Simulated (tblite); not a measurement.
## Geometry relaxation of C₉H₁₄OSi (part 1 of 2)

System: C₉H₁₄OSi, SMILES C[Si](C)(C)Oc1ccccc1.
Method: GFN2-xTB geometry optimisation, gas phase (tblite 0.8.0).

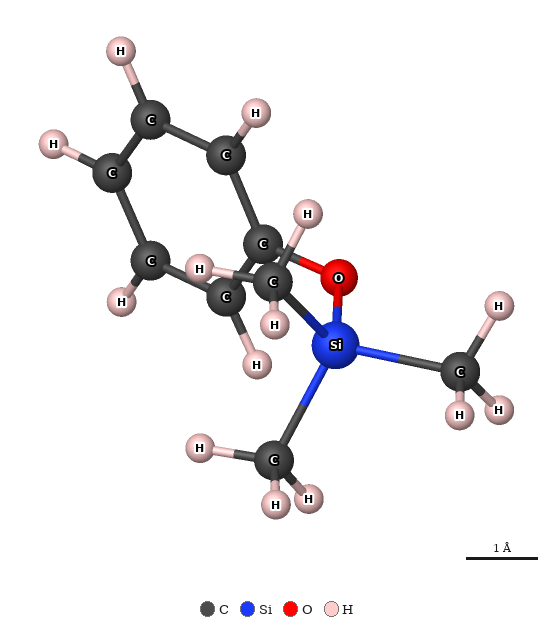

The starting structure (ball-and-stick view, seen at a tilt). Bond lengths as drawn: C–C 1.39 to 1.40 Å, C–H 1.08 to 1.11 Å, C–O 1.37 Å, C–Si 1.88 Å and O–Si 1.69 Å.

**Input**
```
{"job": {"xc": "GFN2-xTB", "basis": "xTB", "kind": "relax"}, "charge": 0, "multiplicity": 1}
C     -2.945800    -0.742400     1.490500
Si    -1.581500    -0.246400     0.295500
C     -1.600400    -1.441800    -1.149600
C     -1.935900     1.491000    -0.336000
O     -0.096400    -0.311000     1.103200
C      1.133600    -0.026100     0.575400
C      1.902100    -1.043900     0.011600
C      3.175200    -0.756400    -0.487600
C      3.676700     0.536000    -0.420500
C      2.906900     1.552600     0.166700
C      1.640300     1.268500     0.668500
H     -2.798800    -1.757900     1.868000
H     -2.989300    -0.055900     2.356000
H     -3.921200    -0.706400     0.985900
H     -0.858200    -1.151800    -1.892600
H     -2.592300    -1.421800    -1.626700
H     -1.405100    -2.457000    -0.817300
H     -1.185000     1.784900    -1.060800
H     -2.918400     1.525500    -0.800800
H     -1.920600     2.204100     0.503200
H      1.511000    -2.054100    -0.022100
H      3.766000    -1.549600    -0.934800
H      4.667000     0.768300    -0.801900
H      3.302000     2.556100     0.226000
H      1.057000     2.059800     1.140000
```

The first line tells a small driver script what to run in tblite; the rest is the geometry in Å.

Hardware: 1 CPU thread, shared host.

Command:
```bash
OMP_NUM_THREADS=1 python <driver script> task.json out
```

**The program's output**
```
step      E/eV     max force
  0    -876.79519    1.238
  1    -876.85531    0.367
  2    -876.87279    0.239
  3    -876.88453    0.296
  4    -876.89415    0.195
  5    -876.89831    0.143
  6    -876.90534    0.183
  7    -876.91044    0.148
  8    -876.91365    0.119
  9    -876.91506    0.091
 10    -876.91605    0.077
 11    -876.91738    0.135
 12    -876.91961    0.196
 13    -876.92304    0.212
 14    -876.92723    0.164
 15    -876.93120    0.151
 16    -876.93489    0.135
 17    -876.93830    0.186
 18    -876.94080    0.145
 19    -876.94208    0.063
 20    -876.94258    0.039
 21    -876.94258    0.039
 22    -876.94274    0.030
 23    -876.94308    0.046
 24    -876.94319    0.040
 25    -876.94347    0.050
 26    -876.94371    0.043
 27    -876.94392    0.032
 28    -876.94409    0.025
 29    -876.94424    0.036
 30    -876.94442    0.051
 31    -876.94467    0.049
 32    -876.94499    0.050
 33    -876.94531    0.053
 34    -876.94561    0.042
 35    -876.94588    0.040
 36    -876.94614    0.041
 37    -876.94635    0.029
 38    -876.94650    0.024
 39    -876.94661    0.030
 40    -876.94673    0.030
 41    -876.94684    0.021
 42    -876.94692    0.017
 43    -876.94698    0.021
 44    -876.94704    0.031
 45    -876.94712    0.032
 46    -876.94721    0.021
 47    -876.94730    0.020
 48    -876.94744    0.032
 49    -876.94763    0.051
 50    -876.94785    0.053
 51    -876.94802    0.035
 52    -876.94813    0.028
 53    -876.94821    0.027
 54    -876.94832    0.039
 55    -876.94843    0.036
 56    -876.94850    0.018
 57    -876.94855    0.014
 58    -876.94860    0.017
 59    -876.94864    0.022
 60    -876.94868    0.017
 61    -876.94872    0.014
 62    -876.94877    0.019
 63    -876.94883    0.022
 64    -876.94890    0.021
 65    -876.94894    0.014
 66    -876.94897    0.012
 67    -876.94901    0.015
 68    -876.94906    0.019
 69    -876.94911    0.015
 70    -876.94915    0.013
 71    -876.94920    0.012
 72    -876.94925    0.021
 73    -876.94932    0.023
 74    -876.94938    0.018
 75    -876.94942    0.013
 76    -876.94946    0.013
 77    -876.94949    0.013
 78    -876.94952    0.013
 79    -876.94955    0.013
 80    -876.94958    0.017
 81    -876.94962    0.021
 82    -876.94965    0.017
 83    -876.94967    0.009
 84    -876.94968    0.008
 85    -876.94968    0.009
 86    -876.94969    0.010
 87    -876.94970    0.006
 88    -876.94970    0.003
```

**Trajectory as extended XYZ (Å, eV, eV/Å), 12 frames, from step=0 to step=88**
```
25
Properties=species:S:1:pos:R:3:forces:R:3 step=0 energy=-876.79519
C    -2.9458   -0.7424    1.4905   -0.3210   0.0630   0.7170
Si   -1.5815   -0.2464    0.2955    0.9800  -0.0340   0.7560
C    -1.6004   -1.4418   -1.1496   -0.3330  -0.1320  -0.5340
C    -1.9359    1.4910   -0.3360   -0.0340   0.4100   0.3280
O    -0.0964   -0.3110    1.1032   -0.7130   0.0800  -0.5930
C     1.1336   -0.0261    0.5754   -0.1000  -0.1310   0.2220
C     1.9021   -1.0439    0.0116    0.3590   0.2600  -0.1110
C     3.1752   -0.7564   -0.4876   -0.3580   0.0820   0.1500
C     3.6767    0.5360   -0.4205   -0.3480   0.3660   0.2760
C     2.9069    1.5526    0.1667    0.0280  -0.7320  -0.1830
C     1.6403    1.2685    0.6685    0.3490   0.2270  -0.1340
H    -2.7988   -1.7579    1.8680   -0.1090   0.2890  -0.0190
H    -2.9893   -0.0559    2.3560   -0.0410  -0.4650  -0.4350
H    -3.9212   -0.7064    0.9859    0.4280  -0.0160   0.2270
H    -0.8582   -1.1518   -1.8926   -0.0940  -0.2210  -0.0110
H    -2.5923   -1.4218   -1.6267    0.4900  -0.1230   0.0860
H    -1.4051   -2.4570   -0.8173    0.0310  -0.0060  -0.1760
H    -1.1850    1.7849   -1.0608   -0.0680   0.2070  -0.0470
H    -2.9184    1.5255   -0.8008    0.1460   0.1680   0.0000
H    -1.9206    2.2041    0.5032   -0.0330  -0.1600  -0.4850
H     1.5110   -2.0541   -0.0221    0.0080   0.1970  -0.0230
H     3.7660   -1.5496   -0.9348   -0.0980   0.1370   0.1000
H     4.6670    0.7683   -0.8019   -0.2230  -0.0820   0.0520
H     3.3020    2.5561    0.2260   -0.0290  -0.0340   0.0230
H     1.0570    2.0598    1.1400    0.0800  -0.3530  -0.1850
25
Properties=species:S:1:pos:R:3:forces:R:3 step=8 energy=-876.91365
C    -2.9216   -0.7486    1.5358   -0.0130   0.0040   0.0000
Si   -1.5641   -0.2470    0.3023    0.0070  -0.0120   0.0990
C    -1.5961   -1.4547   -1.1710    0.0010  -0.0090  -0.0330
C    -1.9247    1.5135   -0.3326   -0.0110   0.0230  -0.0220
O    -0.1125   -0.3044    1.0773   -0.0410   0.0070  -0.0490
C     1.1286   -0.0282    0.5873   -0.0300   0.0110   0.0510
C     1.8999   -1.0347    0.0210   -0.0400  -0.0010  -0.0230
C     3.1590   -0.7479   -0.4733    0.0040  -0.0210   0.0000
C     3.6657    0.5381   -0.4077   -0.0030  -0.0180   0.0180
C     2.9046    1.5377    0.1721   -0.0140   0.0250   0.0130
C     1.6441    1.2597    0.6692   -0.0430   0.0050  -0.0170
H    -2.8107   -1.7626    1.9107    0.0680   0.0910  -0.0110
H    -3.0012   -0.0798    2.3886    0.0940  -0.0530  -0.0510
H    -3.8698   -0.7038    1.0048    0.0200  -0.0240   0.0730
H    -0.8569   -1.1935   -1.9223    0.0330   0.0120  -0.0240
H    -2.5682   -1.4470   -1.6523   -0.0090  -0.0210  -0.0400
H    -1.3966   -2.4759   -0.8598    0.0050  -0.0070   0.0210
H    -1.1927    1.8348   -1.0678    0.0340   0.0100  -0.0120
H    -2.9003    1.5578   -0.8039   -0.0270   0.0300  -0.0320
H    -1.9230    2.2436    0.4718    0.0210  -0.0140   0.0190
H     1.4977   -2.0332   -0.0346   -0.0260  -0.0390  -0.0050
H     3.7468   -1.5344   -0.9193    0.0270  -0.0560  -0.0200
H     4.6466    0.7570   -0.8036   -0.0240   0.0020   0.0160
H     3.2927    2.5434    0.2308   -0.0080   0.0250   0.0190
H     1.0417    2.0340    1.1165   -0.0270   0.0310   0.0090
25
Properties=species:S:1:pos:R:3:forces:R:3 step=16 energy=-876.93489
C    -2.8764   -0.7465    1.5516    0.0170  -0.0260   0.0680
Si   -1.5818   -0.2364    0.2579   -0.0540  -0.0360   0.1110
C    -1.5870   -1.4606   -1.2041   -0.0010  -0.0260  -0.0390
C    -1.9224    1.5364   -0.3571    0.0190   0.0320  -0.0110
O    -0.1432   -0.3004    1.0563   -0.0830  -0.0140  -0.0500
C     1.1032   -0.0291    0.5860   -0.1120   0.0110  -0.0220
C     1.8680   -1.0412    0.0183   -0.0240  -0.0040   0.0280
C     3.1347   -0.7650   -0.4602   -0.0140   0.0730   0.0260
C     3.6353    0.5230   -0.3763    0.0470   0.0350  -0.0690
C     2.8756    1.5319    0.1897   -0.0010   0.0000   0.0100
C     1.6084    1.2626    0.6696   -0.0080  -0.0530   0.0100
H    -2.7040   -1.7460    1.9390    0.0140  -0.0190  -0.0870
H    -2.8871   -0.0828    2.4113   -0.0170   0.0560  -0.0840
H    -3.8657   -0.7313    1.0986    0.0990   0.0050   0.0910
H    -0.8328   -1.2073   -1.9430    0.0500   0.0300  -0.0200
H    -2.5427   -1.4861   -1.7152   -0.0510   0.0490  -0.0010
H    -1.3829   -2.4728   -0.8678    0.0280  -0.0240   0.0370
H    -1.1727    1.8621   -1.0715    0.0420  -0.0120  -0.0610
H    -2.8910    1.6246   -0.8374   -0.0090  -0.0260  -0.0070
H    -1.9039    2.2452    0.4655   -0.0200  -0.0010   0.0440
H     1.4541   -2.0346   -0.0481   -0.0280  -0.0230   0.0160
H     3.7279   -1.5510   -0.9056   -0.0260   0.0230   0.0150
H     4.6105    0.7500   -0.7730    0.1240  -0.0070   0.0020
H     3.2654    2.5371    0.2538    0.0240  -0.0080  -0.0190
H     1.0001    2.0424    1.1016   -0.0160  -0.0350   0.0100
25
Properties=species:S:1:pos:R:3:forces:R:3 step=24 energy=-876.94319
C    -2.8553   -0.7484    1.5640   -0.0020  -0.0040   0.0140
Si   -1.5985   -0.2344    0.2416    0.0080  -0.0090   0.0380
C    -1.5849   -1.4618   -1.2178   -0.0030   0.0000  -0.0090
C    -1.9194    1.5440   -0.3676   -0.0020   0.0010  -0.0060
O    -0.1647   -0.3014    1.0430    0.0070   0.0080  -0.0040
C     1.0824   -0.0299    0.5797   -0.0110   0.0030  -0.0340
C     1.8518   -1.0411    0.0175   -0.0080   0.0020   0.0110
C     3.1214   -0.7623   -0.4538    0.0090   0.0100  -0.0060
C     3.6300    0.5230   -0.3724   -0.0050   0.0110  -0.0010
C     2.8655    1.5291    0.1941    0.0070   0.0000  -0.0060
C     1.5948    1.2586    0.6669   -0.0110  -0.0050   0.0090
H    -2.6588   -1.7476    1.9381    0.0040   0.0020   0.0050
H    -2.8449   -0.0715    2.4118    0.0030  -0.0040   0.0050
H    -3.8574   -0.7423    1.1487    0.0000  -0.0030   0.0120
H    -0.8208   -1.2060   -1.9470    0.0100   0.0170  -0.0070
H    -2.5366   -1.4909   -1.7368   -0.0160   0.0140  -0.0100
H    -1.3754   -2.4693   -0.8682   -0.0030  -0.0080  -0.0050
H    -1.1619    1.8646   -1.0778    0.0100  -0.0070  -0.0130
H    -2.8852    1.6433   -0.8510   -0.0110  -0.0100  -0.0150
H    -1.9001    2.2422    0.4650   -0.0060   0.0090  -0.0030
H     1.4377   -2.0354   -0.0481    0.0040  -0.0030   0.0010
H     3.7133   -1.5509   -0.8950   -0.0030  -0.0010   0.0030
H     4.6146    0.7433   -0.7559    0.0180  -0.0130   0.0180
H     3.2574    2.5335    0.2608    0.0000  -0.0020  -0.0010
H     0.9840    2.0359    1.0999    0.0030  -0.0080   0.0040
25
Properties=species:S:1:pos:R:3:forces:R:3 step=32 energy=-876.94499
C    -2.8534   -0.7521    1.5784    0.0060   0.0030  -0.0060
Si   -1.6028   -0.2370    0.2484    0.0070  -0.0010   0.0440
C    -1.5896   -1.4536   -1.2203   -0.0080   0.0060  -0.0030
C    -1.9221    1.5373   -0.3741   -0.0140   0.0040  -0.0110
O    -0.1641   -0.2978    1.0411    0.0030  -0.0110  -0.0160
C     1.0797   -0.0274    0.5682    0.0040  -0.0050   0.0320
C     1.8510   -1.0396    0.0108   -0.0110   0.0050  -0.0020
C     3.1225   -0.7606   -0.4552    0.0010  -0.0050  -0.0040
C     3.6328    0.5236   -0.3723    0.0140  -0.0060   0.0480
C     2.8668    1.5295    0.1920   -0.0060   0.0110  -0.0050
C     1.5942    1.2597    0.6605   -0.0050  -0.0040   0.0000
H    -2.6541   -1.7522    1.9506    0.0010   0.0290   0.0050
H    -2.8417   -0.0737    2.4259    0.0120  -0.0250  -0.0120
H    -3.8571   -0.7469    1.1661    0.0090  -0.0060   0.0160
H    -0.8234   -1.1883   -1.9440    0.0100   0.0040  -0.0060
H    -2.5400   -1.4715   -1.7421   -0.0210   0.0050  -0.0120
H    -1.3842   -2.4665   -0.8847   -0.0010  -0.0030  -0.0010
H    -1.1615    1.8486   -1.0853    0.0160  -0.0010  -0.0030
H    -2.8842    1.6294   -0.8653   -0.0300  -0.0070  -0.0210
H    -1.9101    2.2475    0.4481    0.0060  -0.0010   0.0040
H     1.4416   -2.0362   -0.0489   -0.0080   0.0030  -0.0110
H     3.7165   -1.5501   -0.8905    0.0100  -0.0190  -0.0030
H     4.6280    0.7357   -0.7330   -0.0100   0.0100  -0.0190
H     3.2589    2.5331    0.2626    0.0120   0.0120   0.0070
H     0.9853    2.0334    1.1028    0.0040   0.0030  -0.0200
```

Run time: the GFN2-xTB geometry optimisation behind this (25 atoms in its input) took 0.97 s on one thread of Arm Neoverse V1. The machine was shared, so the time is rough.
